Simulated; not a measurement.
# BHF: geometry relaxation

BHF, multiplicity 2, computed with PBE0/def2-SVP, UKS.

Figures and captions count atoms from 1; the log counts them from 0 in places.

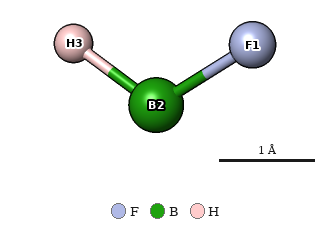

Fig. 1: The structure as given in the input (ball-and-stick view, seen at a tilt; atoms are numbered from 1 in the order of the input). Bond lengths as drawn: B–F 1.32 Å and B–H 1.20 Å.

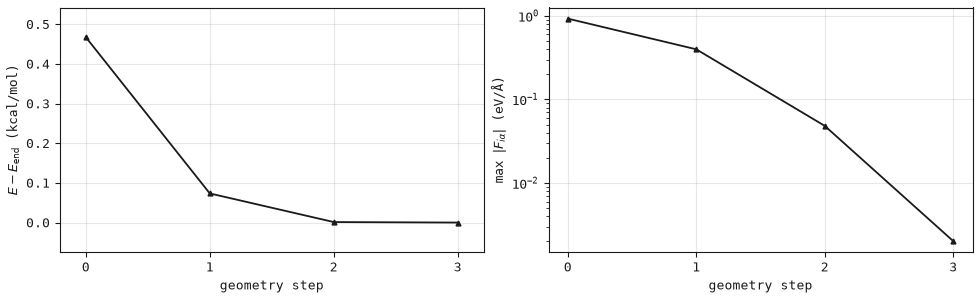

Fig. 2: Progress of the relaxation, step by step (the first geometry is step 0 here and step 1 in the log).

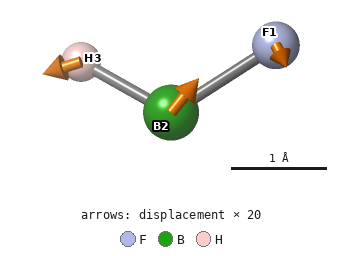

Fig. 3: The starting structure with the displacements as orange arrows, magnified 20 times (ball-and-stick view, seen at a tilt). The two geometries are laid on each other by the best rigid fit. The energy falls by 0.47 kcal/mol in 3 geometry steps. Largest force component: 0.93 eV/Å at the start, 0.002 eV/Å at the end. B2 moves most after the best rigid fit: 0.023 Å. Largest moves by element: B 0.023 Å, H 0.022 Å, F 0.014 Å. Distances before and after: F1–B2 1.324 → 1.301 Å, B2–H3 1.198 → 1.218 Å. Among the angles that change: F1–B2–H3 118.6° → 121.4°. (Atoms are counted from 1 in the order of the input.)

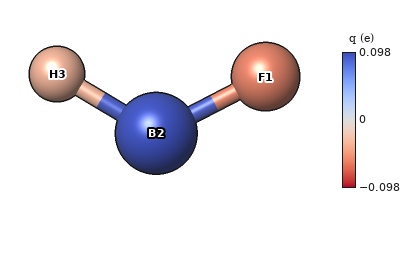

Fig. 4: Mulliken charges, as the colour of each atom (ball-and-stick view, seen at a tilt; atoms are numbered from 1 in the order of the input). By element: F −0.06, B +0.09 and H −0.03 e.

These pictures come from the run below.

## Input file
```yaml
crystal:
  periodic: [false, false, false]
  atoms:
    - {symbol: F, position_ang: [-1.599400, -1.699200, 1.426100]}
    - {symbol: B, position_ang: [-0.685400, -0.787600, 1.133000]}
    - {symbol: H, position_ang: [-0.075300, -0.278500, 2.029800]}
basis:
  gaussian:
    orbitals: def2-SVP
magnetization:
  spin_polarized: true
  initial_magnetization: 1
relax: {}
hamiltonian:
  xc: {name: PBE0}
```

Launch command:
```bash
dft run job.yaml --threads 1 --pin off --max-ram 3480MiB --events-out events.jsonl --progress --plain --runs-dir runs
```

## Log
```
The last accepted step is kept in runs//last_step.txt (removed where the run ends without a failure and the disk answers)
Functional definition: PBE0
  name "PBE0"
  parameter a = 0.25
  parameter kappa = 0.804
  parameter beta = 0.06672455060314922
  exchange = (1 - a)*pbe_x(kappa = kappa, mu = beta*pi^2/3) + a*exact_x
  correlation = pbe_c(beta = beta)
358 factors; integrals over basis functions are off by at most 3.2e-4 eV
mean field evaluation 1: about -3401.2467 eV, gradient 1.4e1 eV
mean field evaluation 2: about -3400.6514 eV, gradient 2.1e1 eV
mean field evaluation 4: about -3401.9209 eV, gradient 3.2e-1 eV
mean field evaluation 8: about -3401.9217 eV, gradient 2.6e-2 eV
mean field -3401.92174070 eV, -125.0183180655 hartree, gradient 3.0e-5 eV, S^2 0.751474; 0 other end points of the search recorded, 0 dependent functions left out
the calculation of the forces begins
reference -3401.92175908 eV, -125.0183187409 hartree; 8, 7 occupied and 25, 26 virtual orbitals, 358 factors
relax step   1: F+E_penalty+E_count = -3401.92174070 eV  Δ(F+E_penalty+E_count) = +0.000e0 eV  max|allowed force component| = 9.282e-1 eV/Å  Δτ_max = 0.0000 Å  (26 SCF iters, accepted)
these checks for a lower state are left out or cut short: starts, cluster_reference, orbital_swaps, neighbouring_geometries, increment
358 factors; integrals over basis functions are off by at most 3.2e-4 eV
mean field evaluation 16: about -3401.9346 eV, gradient 9.0e-1 eV
mean field -3401.93882533 eV, -125.0189459139 hartree, gradient 6.0e-5 eV, S^2 0.751474; 0 other end points of the search recorded, 0 dependent functions left out
the calculation of the forces begins
reference -3401.93884388 eV, -125.0189465956 hartree; 8, 7 occupied and 25, 26 virtual orbitals, 358 factors
relax step   2: F+E_penalty+E_count = -3401.93882533 eV  Δ(F+E_penalty+E_count) = -1.708e-2 eV  max|allowed force component| = 3.986e-1 eV/Å  Δτ_max = 0.0170 Å  (25 SCF iters, accepted)
these checks for a lower state are left out or cut short: starts, cluster_reference, orbital_swaps, neighbouring_geometries, increment
358 factors; integrals over basis functions are off by at most 3.2e-4 eV
mean field -3401.94195382 eV, -125.0190608837 hartree, gradient 5.8e-5 eV, S^2 0.751474; 0 other end points of the search recorded, 0 dependent functions left out
the calculation of the forces begins
reference -3401.94197248 eV, -125.0190615695 hartree; 8, 7 occupied and 25, 26 virtual orbitals, 358 factors
relax step   3: F+E_penalty+E_count = -3401.94195382 eV  Δ(F+E_penalty+E_count) = -3.128e-3 eV  max|allowed force component| = 4.837e-2 eV/Å  Δτ_max = 0.0082 Å  (25 SCF iters, accepted)
these checks for a lower state are left out or cut short: starts, cluster_reference, orbital_swaps, neighbouring_geometries, increment
358 factors; integrals over basis functions are off by at most 3.2e-4 eV
mean field evaluation 32: about -3401.9420 eV, gradient 6.5e-5 eV
mean field -3401.94200871 eV, -125.0190629011 hartree, gradient 6.5e-5 eV, S^2 0.751475; 0 other end points of the search recorded, 0 dependent functions left out
the calculation of the forces begins
reference -3401.94202737 eV, -125.0190635868 hartree; 8, 7 occupied and 25, 26 virtual orbitals, 358 factors
relax step   4: F+E_penalty+E_count = -3401.94200871 eV  Δ(F+E_penalty+E_count) = -5.490e-5 eV  max|allowed force component| = 2.022e-3 eV/Å  Δτ_max = 0.0014 Å  (20 SCF iters, accepted)
358 factors; integrals over basis functions are off by at most 3.2e-4 eV
mean field -3401.94200871 eV, -125.0190629011 hartree, gradient 6.5e-5 eV, S^2 0.751475; 1 other end points of the search recorded, 0 dependent functions left out
the calculation of the forces begins
reference -3401.94202737 eV, -125.0190635868 hartree; 8, 7 occupied and 25, 26 virtual orbitals, 358 factors
Total energy: -3401.94202737 eV, -125.0190635868 hartree
Atom 0 at    -1.601756    -1.700194     1.411949 Å, force     0.002022     0.001959    -0.000014 eV/Å
Atom 1 at    -0.698897    -0.801828     1.145749 Å, force    -0.000924    -0.000959     0.000716 eV/Å
Atom 2 at    -0.059447    -0.263278     2.031202 Å, force    -0.001099    -0.001000    -0.000702 eV/Å
Dipole moment:     0.045705     0.036965     0.080092 e Å
```

## Trajectory as extended XYZ (Å, eV, eV/Å), 4 frames, from step=1 to step=4
```
3
Properties=species:S:1:pos:R:3:forces:R:3 step=1 energy=-3401.92174
F    -1.5994   -1.6992    1.4261    0.6032   0.6166  -0.3588
B    -0.6854   -0.7876    1.1330   -0.9282  -0.9104   0.1287
H    -0.0753   -0.2785    2.0298    0.3250   0.2938   0.2301
3
Properties=species:S:1:pos:R:3:forces:R:3 step=2 energy=-3401.93883
F    -1.6030   -1.7018    1.4159    0.3140   0.3165  -0.1368
B    -0.6940   -0.7967    1.1420   -0.3986  -0.3931   0.0784
H    -0.0631   -0.2668    2.0311    0.0846   0.0766   0.0584
3
Properties=species:S:1:pos:R:3:forces:R:3 step=3 energy=-3401.94195
F    -1.6008   -1.6993    1.4123   -0.0484  -0.0477   0.0099
B    -0.6991   -0.8020    1.1457    0.0377   0.0382  -0.0184
H    -0.0602   -0.2640    2.0310    0.0106   0.0095   0.0085
3
Properties=species:S:1:pos:R:3:forces:R:3 step=4 energy=-3401.94201
F    -1.6018   -1.7002    1.4119    0.0020   0.0020   0.0000
B    -0.6989   -0.8018    1.1457   -0.0009  -0.0010   0.0007
H    -0.0594   -0.2633    2.0312   -0.0011  -0.0010  -0.0007
```

## Key numbers

```tsv
quantity	value
outcome	converged
total energy	−125.019064 hartree
basis functions	33
largest force	0.003 eV/Å
⟨S²⟩	0.751
SCF solution under orbital rotations	stable
dipole moment	0.48 D
hardware	1 thread of Intel Xeon (Granite Rapids), 32 GiB of memory available, shared host
wall time	1.6 s
peak memory	0.12 GiB
```
